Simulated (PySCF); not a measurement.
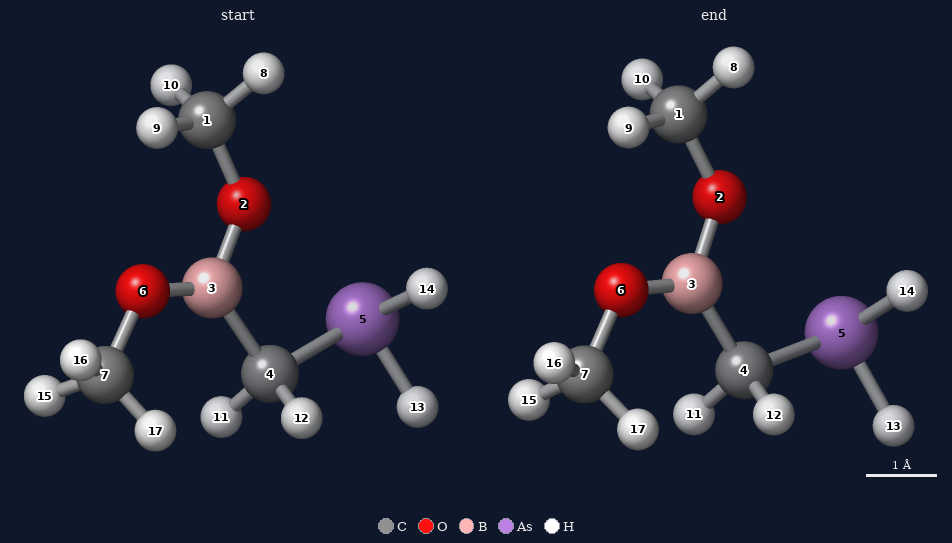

The structure of C3H10AsBO2 before (left) and after (right) a relaxation, at one scale.

Style: ball-and-stick. Shown at a tilt.

The start comes from GFN2-xTB. Its atoms were then displaced at random by about 0.01 Å.

The calculation used PBE0-D3(BJ)/def2-SVP geometry optimisation, gas phase (PySCF 2.14.0, density-fitted response routines). 

### What changed between the two?

The atom that moves furthest after the best rigid fit is H13 (0.28 Å). By element the largest moves are H 0.28 Å, As 0.21 Å, C 0.12 Å, O 0.10 Å, B 0.09 Å. Some distances before and after: O2–As5 2.775 → 3.026 Å, B3–C4 1.631 → 1.579 Å, As5–H13 1.493 → 1.532 Å, C4–As5 1.951 → 1.978 Å. Among the angles between lasting bonds that change: O2–B3–C4 111.8° → 118.0°, B3–C4–As5 107.1° → 112.0°, C4–B3–O6 128.7° → 123.9°. Over 5 geometry steps the energy falls by 0.167 eV. The run took 80 s on 1 thread of Arm Neoverse V1 (shared host).
